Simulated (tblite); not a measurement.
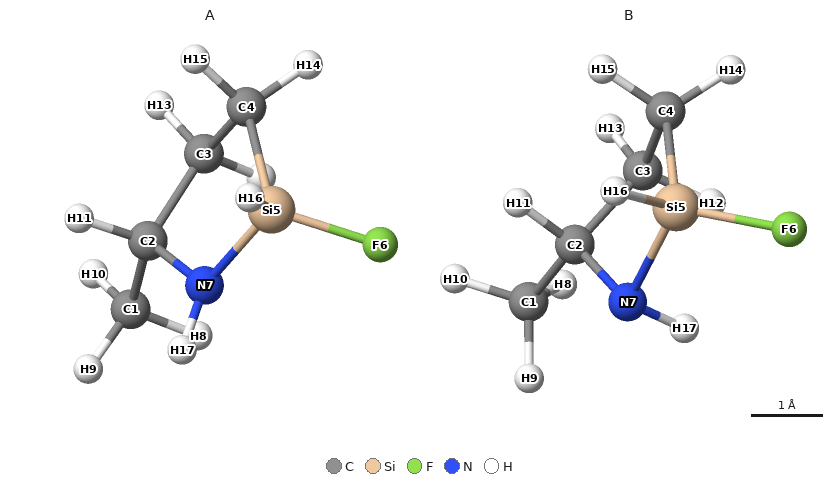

Two geometries of C4H10FNSi, drawn at one scale. One is the start of a relaxation, the other its converged end. A ball-and-stick model, seen from a free direction.

Theory: tblite 0.8.0, GFN2-xTB geometry optimisation, gas phase. 

> Which of the two is the end point?

Structure A is the relaxed one. The energy falls by 0.950 eV in 108 geometry steps. The atom that moves furthest after the best rigid fit is H17 (1.50 Å). Largest moves by element: H 1.50 Å, F 0.53 Å, C 0.37 Å, N 0.24 Å, Si 0.21 Å. Near-neighbour distances that change, for instance: Si5–N7 1.814 → 1.705 Å, Si5–F6 1.682 → 1.618 Å, N7–H17 1.048 → 1.006 Å, C4–Si5 1.867 → 1.894 Å. Bond angles that change, for instance: Si5–N7–H17 105.7° → 126.5°, C2–N7–Si5 98.4° → 114.9°, C2–N7–H17 104.0° → 114.7°. Among other motions, torsion angles change about C1–C2 by about 55°, C2–C3 by about 25°.

The GFN2-xTB geometry optimisation behind this (17 atoms in its input) took 2.1 s of wall time on one thread of Intel Xeon at 2.5 GHz, with a peak memory of 0.18 GiB. The host was shared with other jobs.
